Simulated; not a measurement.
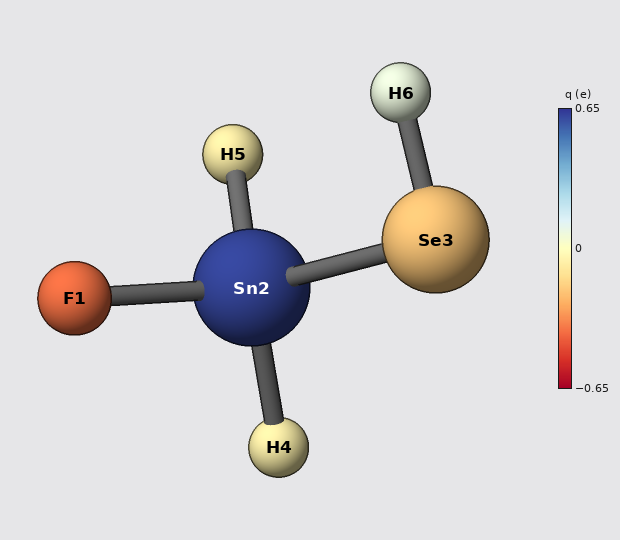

Atoms are coloured by their Mulliken charges. Computed geometry: PBE-D4/def2-SVP optimisation. No frequency run is at hand to confirm it as a minimum. Method: RKS PBE-D4/def2-SVP, core potentials on Sn.

Give the Mulliken charges atom by atom.

| atom | value (e) |
| --- | --- |
| F1 | −0.38 |
| Sn2 | 0.61 |
| Se3 | −0.19 |
| H4 | −0.05 |
| H5 | −0.06 |
| H6 | 0.07 |

Mulliken values depend strongly on the basis set and can even reverse the polarity of a bond.

Time and hardware: the run behind this (6 atoms in its input) took 7.5 s of wall time on 4 threads (processor not recorded). The program was a development build.
